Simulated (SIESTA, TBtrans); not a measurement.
# 17 atomic layers of GaP(001), P-terminated, between Pt(100) leads (relaxed at zero bias, lead layers held): electron transport, part 3 of 3

A study of how the conductance of 17 atomic layers of GaP(001), P-terminated, between Pt(100) leads (relaxed at zero bias, lead layers held) changes with the level of theory. The current runs along the third cell vector; the first and last atoms are layers of the leads.

SIESTA 5.4.2 and TBtrans 5.4.2; PBE, numerical atomic orbitals (DZP), PseudoDojo norm-conserving files converted to PSML; other levels are named step by step (the session's first sound run).

So far, conductance (G₀): step 5 (T(E) at 0 V, case PBE, DZP, periodic) 0.00211. Also open channels of the lead: step 5 4.12.

## Step 7: T(E) at 0 V, case basis SZP

This step: PBE, numerical atomic orbitals (SZP), PseudoDojo norm-conserving files converted to PSML; Hamiltonian of the periodic cell between leads' self-energies (TBtrans 5.4.2).

File TBT.fdf:

```
TS.Voltage 0 eV
TBT.HS DEV.TSHS
%block TBT.k
  14 0 0 0.0
  0 14 0 0.0
  0 0 1 0.0
%endblock TBT.k
%block TBT.Contour.line
  from -1.02 eV to 1.02 eV
  delta 0.04 eV
  method mid-rule
%endblock TBT.Contour.line
TBT.T.Bulk true
TBT.DOS.Gf true
TBT.T.Eig 0
TBT.Elecs.Eta 0.0001 eV
%include DEV.fdf
```

Started as:

```bash
$ OMP_NUM_THREADS=1 mpirun -n 4 tbtrans TBT.fdf > szp.tbt0.out
```

What it wrote:

```text
[set-up: chosen lines alone; mixer, timer, moment and ruler lines and repeats of a warning are left out throughout]
                           *  WELCOME TO TBtrans  *
reinit: Reading from file TBT.fdf
reinit: System Label: DEV
tbt: Number of transport k-points = 100
tbt: Electronic temperature (reference)             =  300.0000 K
tbt: No applied bias
tbt:           >> Electrodes <<
tbt: >> Left
tbt:   Chemical shift                               =    0.000000 eV
tbt:   Electronic temperature                       =  300.000000 K
[...]
tbt:   Electronic temperature                       =  300.000000 K
tbt:   Electrode self-energy imaginary Eta          =  0.1000E-03 eV
ts:              >> TBtrans contour <<
 Left principal cell is perfect!
 Right principal cell is perfect!
Region (27): [A]-device
  [ 9 -- 35 ]
  [ 1 -- 8 ]
  [ 9 -- 14 ]
  [ 36 -- 43 ]
  [ 29 -- 35 ]
Region (5): [TRI] device region
tbt: [memory] sum of electrode and sparse: 10.816 MB
tbt: Estimated file size of DEV.TBT.nc: 10.399 MB
[...]
Currents (ensure entire Fermi function window):
Left -> Right, V [V] / I [A]:  0.00000     V /  0.00000     A
Left -> Right, V [V] / P [W]:  0.00000     V /  0.00000     W
```

Elapsed: 2.6 min, on 4 MPI ranks of Arm Neoverse V2, shared host; peak memory 0.22 GiB.

Numbers from this step:

```yaml
transmission_at_the_fermi_level: 0.001865
open_channels_of_the_lead: 4.175
conductance: 0.001883 G₀
conductance_per_area: 9.26e11 S/m²
```

One spin. Transmission against energy, zero at the Fermi level:

| energy (eV) | transmission |
| --- | --- |
| -1.000 | 0.00451 |
| -0.920 | 0.00362 |
| -0.800 | 0.00250 |
| -0.720 | 0.00216 |
| -0.600 | 0.00190 |
| -0.520 | 0.00186 |
| -0.400 | 0.00170 |
| -0.320 | 0.00168 |
| -0.200 | 0.00176 |
| -0.120 | 0.00180 |
| 0.000 | 0.00187 |
| 0.120 | 0.00224 |
| 0.200 | 0.00301 |
| 0.280 | 0.0209 |
| 0.320 | 0.00287 |
| 0.400 | 0.00204 |
| 0.480 | 0.00235 |
| 0.600 | 0.00378 |
| 0.720 | 0.0131 |
| 0.800 | 0.0331 |
| 0.840 | 0.0435 |
| 0.880 | 0.0352 |
| 1.000 | 0.0549 |

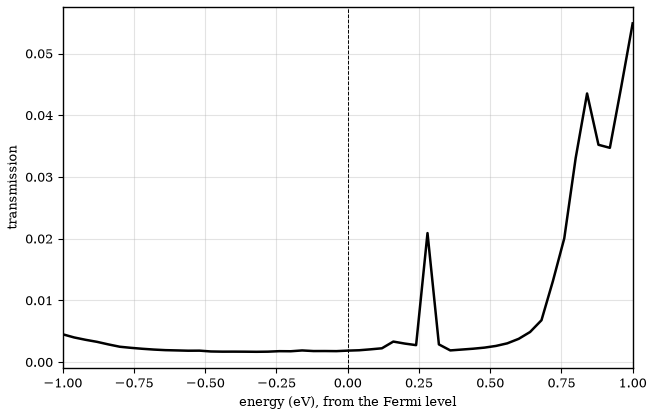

Transmission against energy.

The conductance is 0.00188 G0, 11 % under that of the case PBE, DZP, periodic. A single transverse k-point gives 42 % of T at the Fermi level, so the value hangs on the mesh. Per area that is a resistance of 1.08 Ω µm².

## Step 8: Levels compared

This step: transmission of one junction over levels of basis, functional and code, with cost (SIESTA post-processed).

The levels are set side by side. They share one geometry, unless a row names other leads, so they differ by the settings that each row names.

Times from shared hosts. Ladder, by row:

| level | program | T at E_F, sum over listed spins | conductance (G0) | r.m.s. of T(E) from the first row | core-minutes, all zero-bias steps |
| --- | --- | --- | --- | --- | --- |
| PBE, DZP, periodic | TBtrans | 0.002067 | 0.002112 | 0 | 126.2 |
| basis SZP | TBtrans | 0.001865 | 0.001883 | 0.004875 | 49.45 |

1e-10 stands for smaller values and for energies where a level's lead has no channel. The transmission by energy, zero at the Fermi level:

| energy (eV) | PBE, DZP, periodic | basis SZP |
| --- | --- | --- |
| -1.000 | 0.00557 | 0.00451 |
| -0.880 | 0.00369 | 0.00329 |
| -0.760 | 0.00261 | 0.00232 |
| -0.640 | 0.00218 | 0.00194 |
| -0.520 | 0.00216 | 0.00186 |
| -0.400 | 0.00195 | 0.00170 |
| -0.280 | 0.00194 | 0.00170 |
| -0.160 | 0.00223 | 0.00190 |
| -0.040 | 0.00198 | 0.00178 |
| 0.000 | 0.00207 | 0.00187 |
| 0.040 | 0.00214 | 0.00193 |
| 0.160 | 0.00347 | 0.00333 |
| 0.280 | 0.0222 | 0.0209 |
| 0.400 | 0.00242 | 0.00204 |
| 0.520 | 0.00317 | 0.00262 |
| 0.640 | 0.00618 | 0.00488 |
| 0.760 | 0.0276 | 0.0201 |
| 0.840 | 0.0534 | 0.0435 |
| 0.880 | 0.0341 | 0.0352 |
| 1.000 | 0.0833 | 0.0549 |

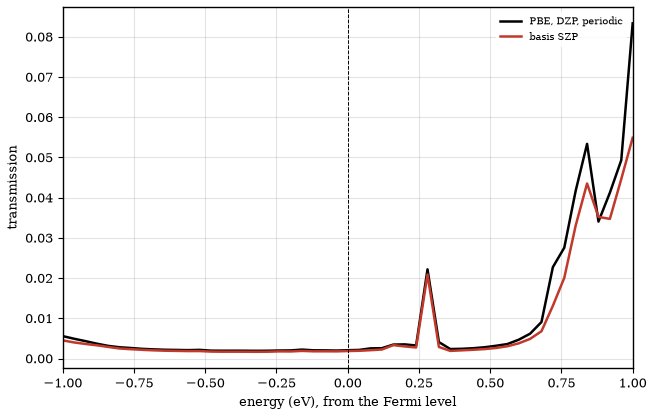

Transmission against energy.

## Step 9: Results

| Quantity | Value |
| --- | --- |
| conductance, PBE, DZP, periodic | 0.00211 G₀ |
| conductance, basis SZP | 0.00188 G₀ |
| largest force component left on a free atom in the relaxation shown, at its settings | 0.0446 eV/Å |

In words: The conductance is 0.00211 G0 by PBE, DZP, periodic and spans 0.00188 (basis SZP) to 0.00211 G0 (PBE, DZP, periodic) over the 2 levels of the ladder counted here; side tests aren't counted. So the choice hardly matters here. In the case PBE, DZP, periodic the junction passes 0.052 % of what the lead's channels allow, which is tunnelling. Among rungs that give a conductance the cost spans 49 to 126 core-minutes on shared hosts, where costs within about 30 % count as alike and the number of cycles enters too; no other level comes within 10 % of the conductance by PBE, DZP, periodic. In the case PBE, DZP, periodic T(E) doesn't run one way near the Fermi level; it lies from 0.0020 to 0.0025 within 0.08 eV. The transverse mesh and the energy step were not refined, so the conductance is not shown to be converged. The barrier is strained to the lead's lattice, with one termination and registry; semilocal functionals give it too small a gap. Spin-orbit coupling is left out. Of the session's 8 records, 1 is not shown: repeated electrode runs and relaxations, cycles of the same form as earlier ones, some side tests of settings, or summaries that rest on unsound runs.

[Logs are printed without paths, hosts, clocks, repeated set-up lines and the standing remarks that a program may print on its own settings, such as how far it seeks lower states.]

[Hosts, paths, dates, database ids (printed as entryN), source tags and the programs' standing remarks are cut or masked in the printed files.]

[The hand estimate by Mott's formula is printed only where it lies within 25 % of the full integral.]
